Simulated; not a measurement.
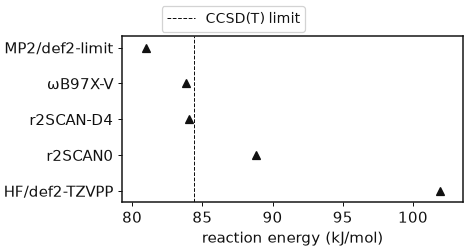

Electronic reaction energy of BHBrF (FBBr) + GaHCl₂ ([Cl][GaH][Cl]) → BHBrCl (ClBBr) + GaHClF ([F][GaH][Cl]) (SMILES in brackets) at several levels (functionals in def2-TZVPP unless a basis is named), isolated molecules at PBE0-D4 triple-zeta geometries, minima by their frequencies, no zero-point or thermal terms. The line is frozen-core CCSD(T) at the basis limit (MP2 extrapolated from triple and quadruple zeta, plus CCSD(T) less MP2 in a smaller set). No dispersion term is added to r2SCAN0.

**What do zero-point energy and temperature add?**

Zero-point change −2.0 kJ/mol; at 298.15 K and 1 bar the CCSD(T) limit plus thermal terms gives an enthalpy of reaction of 82.3 and a free energy of 80.5 kJ/mol (harmonic PBE0-D4 modes, ideal gas).

**Which level comes closest to the line (CCSD(T) limit), and which misses most?**

Closest r2SCAN-D4 (84.1 kJ/mol), against 84.4 kJ/mol; farthest HF/def2-TZVPP (101.9 kJ/mol).

Known limits of this run: no scalar relativity up to krypton; outer-core shells are correlated without core-valence functions, which makes the correlated values less sure.
